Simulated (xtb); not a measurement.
## Energy and gradient calculation of C2HN2Si

- system: C2HN2Si, multiplicity 2
- method: GFN0-xTB (xtb 6.7.1)

The geometry comes from this level: GFN2-xTB.

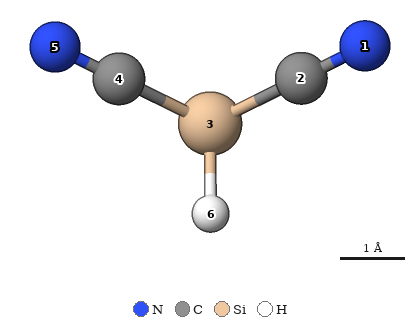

Figure 1. The input geometry (ball-and-stick view, seen at a tilt; atoms are numbered from 1 in the order of the input).

Input (mol.xyz)
```
6
C2HN2Si
N      1.066620    -2.184870     0.937960
C      0.620290    -1.140420     0.699410
Si    -0.405540     0.383960     0.664160
C     -0.692500     0.642910    -1.132150
N     -1.161600     0.847800    -2.173780
H      0.572740     1.450620     1.004410
```

File xtb.inp
```
$chrg 0
$spin 1
$end
```

Command:
```bash
xtb mol.xyz -I xtb.inp --grad --gfn 0 -P 1 > xtb.out
```

What the program printed
```
* xtb version 6.7.1
   ID    Z sym.   atoms
    1    7 N      1, 5
    2    6 C      2, 4
    3   14 Si     3
    4    1 H      6

           -------------------------------------------------
          |                Calculation Setup                |
           -------------------------------------------------

          program call               : xtb mol.xyz -I xtb.inp --grad --gfn 0 -P 1
          coordinate file            : mol.xyz
          omp threads                :                     1

           -------------------------------------------------
          |                 G F N 0 - x T B                 |
           -------------------------------------------------

      * Hamiltonian:
        H0-scaling (s, p, d)           2.000000    2.486800    2.270000
        zeta-weighting                 1.000000
      * Dispersion:
        s8                             2.850000
        a1                             0.800000
        a2                             4.600000
        s9                             0.000000
      * Repulsion:
        kExp                           1.500000
        rExp                           1.000000
      * Coulomb:
        alpha                          0.000000
        third order                    atomic
        anisotropic                    false
      * Polar bond correction:
        rad-shift                      0.053700
        strength                      -0.012900
        en-exp                         3.484700
        en-scale                       0.509700

          ...................................................
          :                      SETUP                      :
          :.................................................:
          :  # basis functions                  28          :
          :  # atomic orbitals                  27          :
          :  # shells                           13          :
          :  # electrons                        23          :
          :  electronic temp.          300.0000000     K    :
          :  accuracy                    1.0000000          :
          :  -> integral cutoff          0.2500000E+02      :
          :  -> integral neglect         0.1000000E-07      :
          ...................................................
  Checking positiv definite overlap ...  done.

         #    Occupation            Energy/Eh            Energy/eV
      -------------------------------------------------------------
         1        2.0000           -0.7244451             -19.7132
       ...           ...                  ...                  ...
         6        2.0000           -0.4986274             -13.5683
         7        2.0000           -0.4977470             -13.5444
         8        2.0000           -0.4968877             -13.5210
         9        2.0000           -0.4956812             -13.4882
        10        2.0000           -0.4580766             -12.4649
        11        2.0000           -0.4468209             -12.1586
        12        1.0000           -0.3434257              -9.3451 (HOMO)
        13                         -0.2961233              -8.0579 (LUMO)
        14                         -0.2888367              -7.8596
        15                         -0.2717429              -7.3945
        16                         -0.2698626              -7.3433
        17                         -0.2064644              -5.6182
       ...                                ...                  ...
        27                          0.8541974              23.2439
      -------------------------------------------------------------
                  HL-Gap            0.0473024 Eh            1.2872 eV
             Fermi-level            0.0000000 Eh            0.0000 eV

 EHT (total)                   0 d,  0 h,  0 min,  0.002 sec
 EHT setup                      ...        0 min,  0.000 sec (  3.069%)
 Coordination number            ...        0 min,  0.000 sec (  1.178%)
 EEQ model density              ...        0 min,  0.000 sec (  1.614%)
 D4 Dispersion                  ...        0 min,  0.000 sec (  6.493%)
 Integral evaluation            ...        0 min,  0.000 sec ( 24.274%)
 Cholesky factorization         ...        0 min,  0.000 sec (  2.462%)
 Zeroth order Hamiltonian       ...        0 min,  0.000 sec ( 16.626%)
 Gradient calculation           ...        0 min,  0.001 sec ( 37.830%)

         :::::::::::::::::::::::::::::::::::::::::::::::::::::
         ::                     SUMMARY                     ::
         :::::::::::::::::::::::::::::::::::::::::::::::::::::
         :: total energy             -12.335678279616 Eh    ::
         :: gradient norm              0.038771166200 Eh/a0 ::
         :: HOMO-LUMO gap              1.287164228185 eV    ::
         ::.................................................::
         :: H0 energy                -12.413124295968 Eh    ::
         :: repulsion energy           0.215112273101 Eh    ::
         :: electrostat energy        -0.113884210679 Eh    ::
         :: -> Gsolv                   0.000000000000 Eh    ::
         ::    -> Gsasa                0.000000000000 Eh    ::
         ::    -> Gshift               0.000000000000 Eh    ::
         :: dispersion energy         -0.001589821078 Eh    ::
         :: short-range corr.         -0.022192224993 Eh    ::
         :: add. restraining           0.000000000000 Eh    ::
         :: total charge              -0.000000000000 e     ::
         :::::::::::::::::::::::::::::::::::::::::::::::::::::

           -------------------------------------------------
          |                Property Printout                |
           -------------------------------------------------

    * Orbital Energies and Occupations

         #    Occupation            Energy/Eh            Energy/eV
      -------------------------------------------------------------
         1        2.0000           -0.7244451             -19.7132
         2        2.0000           -0.7242596             -19.7081
         3        2.0000           -0.6113728             -16.6363
         4        2.0000           -0.5538601             -15.0713
         5        2.0000           -0.5270709             -14.3423
         6        2.0000           -0.4986274             -13.5683
         7        2.0000           -0.4977470             -13.5444
         8        2.0000           -0.4968877             -13.5210
         9        2.0000           -0.4956812             -13.4882
        10        2.0000           -0.4580766             -12.4649
        11        2.0000           -0.4468209             -12.1586
        12        1.0000           -0.3434257              -9.3451 (HOMO)
        13                         -0.2961233              -8.0579 (LUMO)
        14                         -0.2888367              -7.8596
        15                         -0.2717429              -7.3945
        16                         -0.2698626              -7.3433
        17                         -0.2064644              -5.6182
        18                         -0.1749464              -4.7605
        19                         -0.0812195              -2.2101
        20                         -0.0582300              -1.5845
        21                          0.0294503               0.8014
        22                          0.0833569               2.2683
        23                          0.2773934               7.5483
       ...                                ...                  ...
        27                          0.8541974              23.2439
      -------------------------------------------------------------
                  HL-Gap            0.0473024 Eh            1.2872 eV
             Fermi-level            0.0000000 Eh            0.0000 eV

     #   Z          covCN         q      C6AA      α(0)
     1   7          0.912    -0.474    31.918     8.177
     2   6          1.792     0.229    26.295     8.278
     3  14          2.678     0.489   199.814    30.305
     4   6          1.792     0.229    26.296     8.278
     5   7          0.912    -0.474    31.917     8.177
     6   1          0.911    -0.000     3.062     2.737

 Mol. C6AA /au·bohr⁶  :       1369.093275
 Mol. C8AA /au·bohr⁸  :      53381.966815
 Mol. α(0) /au        :         65.952438

Wiberg/Mayer (AO) data.
largest (>0.10) Wiberg bond orders for each atom

 ---------------------------------------------------------------------------
     #   Z sym  total        # sym  WBO       # sym  WBO       # sym  WBO
 ---------------------------------------------------------------------------
     1   7      2.914 --     2      2.733     3      0.161
     2   6      3.705 --     1      2.733     3      0.912
     3  14      3.046 --     4      0.912     2      0.912     6      0.901
                             5      0.161     1      0.161
     4   6      3.706 --     5      2.733     3      0.912
     5   7      2.915 --     4      2.733     3      0.161
     6   1      0.959 --     3      0.901
 ---------------------------------------------------------------------------

Topologies differ in total number of bonds
Writing topology from bond orders to xtbtopo.mol

 dipole moment from electron density (au)
     X       Y       Z
  -1.1727   1.4821   2.2807  total (Debye):    7.529

           -------------------------------------------------
          | TOTAL ENERGY              -12.335678279616 Eh   |
          | GRADIENT NORM               0.038771166200 Eh/α |
          | HOMO-LUMO GAP               1.287164228185 eV   |
           -------------------------------------------------

------------------------------------------------------------------------
------------------------------------------------------------------------
 total:
 *  cpu-time:     0 d,  0 h,  0 min,  0.012 sec
 * ratio c/w:     1.000 speedup
 SCF:
 *  cpu-time:     0 d,  0 h,  0 min,  0.002 sec
 * ratio c/w:     1.000 speedup
```

Standard error
```
normal termination of xtb
```

Key numbers

- outcome: converged
- electrons treated: 23
- total energy: −12.335678 hartree
- dispersion energy: −0.001590 hartree
- basis functions: 28
- largest force: 1.545 eV/Å
- dipole moment: 7.53 D
- hardware: 1 thread of Arm Neoverse N1, 98 GiB of memory available, shared host
- peak memory: 0.071 GiB
